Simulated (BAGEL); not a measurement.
# C4H4F+ (SMILES Cc1[cH+]c1F): B3LYP/def2-SVP (density fitting with qzvpp-jkfit)

What is the energy change on altering one bond length of C4H4F+ at B3LYP/def2-SVP (density fitting with qzvpp-jkfit)? 

The calculation is run with BAGEL 1.2.2.

1 further run of the same task is left out (set aside as unsound or not needed).

## Step 1: Starting point

The species is C4H4F+ (9 atoms), meant as a singlet with charge +1. As SMILES, `Cc1[cH+]c1F`. The coordinates come from a GFN2-xTB relaxation.

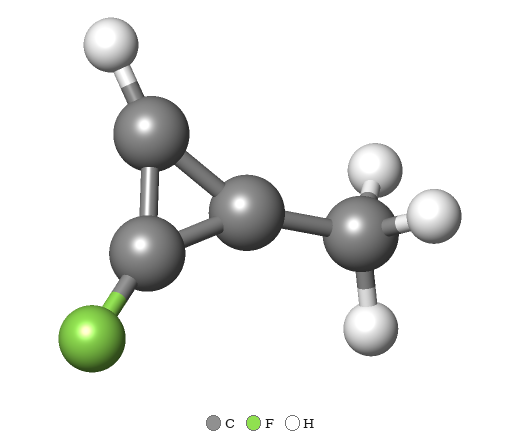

Viewed from a chosen angle; carbon grey, fluorine green, hydrogen white.

## Step 2: A single-point energy at B3LYP/def2-SVP (density fitting with qzvpp-jkfit)

File calc.json:

```json
{ "bagel" : [

{
  "title" : "molecule",
  "basis" : "svp",
  "df_basis" : "qzvpp-jkfit",
  "angstrom" : true,
  "geometry" : [
    { "atom" : "C", "xyz" : [   -0.840770,   -0.622320,   -0.835870 ] },
    { "atom" : "C", "xyz" : [    0.058970,    0.022870,    0.062520 ] },
    { "atom" : "C", "xyz" : [    0.540840,    0.235220,    1.362490 ] },
    { "atom" : "C", "xyz" : [    1.109770,    0.907920,    0.316920 ] },
    { "atom" : "F", "xyz" : [    1.972280,    1.731870,   -0.104190 ] },
    { "atom" : "H", "xyz" : [   -1.743260,   -0.001290,   -0.920930 ] },
    { "atom" : "H", "xyz" : [   -0.426060,   -0.703660,   -1.842110 ] },
    { "atom" : "H", "xyz" : [   -1.169070,   -1.589210,   -0.449960 ] },
    { "atom" : "H", "xyz" : [    0.497300,    0.018600,    2.411130 ] }
  ]
},
{
  "title" : "ks",
  "xc_func" : "b3lyp",
  "charge" : 1
},
{
  "title" : "print",
  "file" : "orbitals.molden",
  "orbitals" : true
}

]}
```

Run with:

```sh
$ BAGEL_NUM_THREADS=1 BAGEL calc.json > calc.out
```

What it wrote:

```text
* using 1 threads per process

  ===============================================================
  ===============================================================

  *** Geometry ***

  { "atom" : "C", "xyz" : [     -1.588825,     -1.176014,     -1.579565 ] },
  { "atom" : "C", "xyz" : [      0.111437,      0.043218,      0.118146 ] },
  { "atom" : "C", "xyz" : [      1.022039,      0.444501,      2.574733 ] },
  { "atom" : "C", "xyz" : [      2.097161,      1.715720,      0.598892 ] },
  { "atom" : "F", "xyz" : [      3.727069,      3.272760,     -0.196891 ] },
  { "atom" : "H", "xyz" : [     -3.294284,     -0.002438,     -1.740305 ] },
  { "atom" : "H", "xyz" : [     -0.805137,     -1.329725,     -3.481083 ] },
  { "atom" : "H", "xyz" : [     -2.209222,     -3.003172,     -0.850301 ] },
  { "atom" : "H", "xyz" : [      0.939761,      0.035149,      4.556375 ] },

  Number of auxiliary basis functions:      449

  Since a DF basis is specified, we compute 2- and 3-index integrals:
    o Being stored without compression. Storage requirement is 0.029 GB

  Number of basis functions:       90
  Number of electrons      :       37

    * METHOD: MOLECULE                             0.17

  *** Kohn-Sham DFT ***

    * Removing 16719 points whose weight is below 1.00e-10
    * Grid points: 117435

  === Nuclear Repulsion ===
   152.8288977376

       - DIIS with orbital gradients will be used.

  === KS iteration (b3lyp / svp) ===
      0       -214.58215683          0.13751372           0.32
      1       -162.31695339          0.15338342           0.31
      2       -149.65067392          0.23222304           0.31
      3       -228.60031092          0.12475930           0.31
      4       -243.96757116          0.07995525           0.31
      5       -253.71027754          0.02602403           0.30
      6       -253.75953853          0.02753824           0.31
      7       -254.06373978          0.00895044           0.31
      8       -254.09436908          0.00445187           0.31
      9       -254.10261110          0.00218673           0.31
     10       -254.10460350          0.00081493           0.31
     11       -254.10493752          0.00016777           0.31
     12       -254.10493809          0.00015854           0.31
     13       -254.10495135          0.00001249           0.31
     14       -254.10495141          0.00000677           0.30
     15       -254.10495142          0.00000294           0.31
     16       -254.10495143          0.00000093           0.32
     17       -254.10495143          0.00000029           0.32
     18       -254.10495143          0.00000020           0.32
     19       -254.10495143          0.00000006           0.31
     20       -254.10495143          0.00000001           0.31
     21       -254.10495143          0.00000001           0.31
    * SCF iteration converged.

    * Permanent dipole moment:
           (    0.724140,     0.636134,    -0.490419) a.u.

    * METHOD: KS                                   7.43

    * METHOD: PRINT                                0.01

  ===============================================================
```

Wall time 7.8 s (1 thread of Arm Neoverse V2, shared host); peak memory 0.47 GiB.

## Step 3: The distorted shape at the same level

File input.json:

```json
{ "bagel" : [

{
  "title" : "molecule",
  "basis" : "svp",
  "df_basis" : "qzvpp-jkfit",
  "angstrom" : "true",
  "geometry" : [
    { "atom" : "C", "xyz" : [   -1.048134,   -0.581648,   -0.332728 ] },
    { "atom" : "C", "xyz" : [   -0.148394,    0.063542,    0.565662 ] },
    { "atom" : "C", "xyz" : [    0.333476,    0.275892,    1.865632 ] },
    { "atom" : "C", "xyz" : [    0.902406,    0.948592,    0.820062 ] },
    { "atom" : "F", "xyz" : [    1.764916,    1.772542,    0.398952 ] },
    { "atom" : "H", "xyz" : [   -1.950624,    0.039382,   -0.417788 ] },
    { "atom" : "H", "xyz" : [   -0.426060,   -0.703660,   -1.842110 ] },
    { "atom" : "H", "xyz" : [   -1.376434,   -1.548538,    0.053182 ] },
    { "atom" : "H", "xyz" : [    0.289936,    0.059272,    2.914272 ] }
  ]
},
{
  "title" : "ks",
  "xc_func" : "b3lyp",
  "charge" : 1
},
{
  "title" : "print",
  "file" : "orbitals.molden",
  "orbitals" : "true"
}

]}
```

Run with:

```sh
$ BAGEL_NUM_THREADS=1 BAGEL input.json > input.out
```

What it wrote:

```text
* using 1 threads per process

  ===============================================================
  ===============================================================

  *** Geometry ***

  { "atom" : "C", "xyz" : [     -1.980686,     -1.099155,     -0.628765 ] },
  { "atom" : "C", "xyz" : [     -0.280424,      0.120077,      1.068946 ] },
  { "atom" : "C", "xyz" : [      0.630178,      0.521360,      3.525534 ] },
  { "atom" : "C", "xyz" : [      1.705300,      1.792579,      1.549693 ] },
  { "atom" : "F", "xyz" : [      3.335208,      3.349619,      0.753910 ] },
  { "atom" : "H", "xyz" : [     -3.686145,      0.074421,     -0.789505 ] },
  { "atom" : "H", "xyz" : [     -0.805137,     -1.329725,     -3.481083 ] },
  { "atom" : "H", "xyz" : [     -2.601083,     -2.926313,      0.100499 ] },
  { "atom" : "H", "xyz" : [      0.547900,      0.112008,      5.507176 ] },

  Number of auxiliary basis functions:      449

  Since a DF basis is specified, we compute 2- and 3-index integrals:
    o Being stored without compression. Storage requirement is 0.029 GB

  Number of basis functions:       90
  Number of electrons      :       37

    * METHOD: MOLECULE                             0.18

  *** Kohn-Sham DFT ***

    * Removing 16105 points whose weight is below 1.00e-10
    * Grid points: 118049

  === Nuclear Repulsion ===
   151.2165177578

       - DIIS with orbital gradients will be used.

  === KS iteration (b3lyp / svp) ===
      0       -215.07845993          0.13636580           0.32
      1       -164.66887326          0.14990435           0.31
      2       -192.08566455          0.21205335           0.31
      3       -230.10725867          0.12216373           0.31
      4       -244.10029337          0.07868999           0.32
      5       -253.59807522          0.02786955           0.32
      6       -253.66062393          0.02787909           0.32
      7       -254.00318423          0.00708017           0.32
      8       -254.02034312          0.00431131           0.31
      9       -254.02704405          0.00265676           0.32
     10       -254.03042971          0.00074398           0.32
     11       -254.03077890          0.00014937           0.32
     12       -254.03078279          0.00012801           0.32
     13       -254.03079029          0.00003997           0.31
     14       -254.03079079          0.00002256           0.29
     15       -254.03079103          0.00000497           0.30
     16       -254.03079103          0.00000433           0.31
     17       -254.03079104          0.00000104           0.32
     18       -254.03079104          0.00000030           0.32
     19       -254.03079104          0.00000025           0.32
     20       -254.03079104          0.00000011           0.32
     21       -254.03079104          0.00000004           0.32
     22       -254.03079104          0.00000001           0.32
     23       -254.03079104          0.00000001           0.31
    * SCF iteration converged.

    * Permanent dipole moment:
           (    0.708362,     0.650801,    -0.414532) a.u.

    * METHOD: KS                                   8.14

    * METHOD: PRINT                                0.01

  ===============================================================
```

Wall time 8.7 s (1 thread of Arm Neoverse V2, shared host); peak memory 0.47 GiB.

## Step 4: What came out

At B3LYP/def2-SVP (density fitting with qzvpp-jkfit):

```
                                                         quantity          value
                                        first shape: total energy  -254.10495 Eh
                                         first shape: HOMO energy      -15.71 eV
                                         first shape: LUMO energy       -7.64 eV
                                       first shape: HOMO–LUMO gap        8.08 eV
                                    distorted shape: total energy  -254.03079 Eh
                                     distorted shape: HOMO energy      -14.40 eV
                                     distorted shape: LUMO energy       -7.71 eV
                                   distorted shape: HOMO–LUMO gap        6.68 eV
energy change with the C1–H7 bond stretched from 1.091 to 1.637 Å       2.018 eV
```

What this shows: With the C1–H7 bond stretched from 1.091 to 1.637 Å the energy rises by 2.02 eV (47 kcal/mol). The first shape isn't relaxed at this level, so the change isn't measured from a minimum.
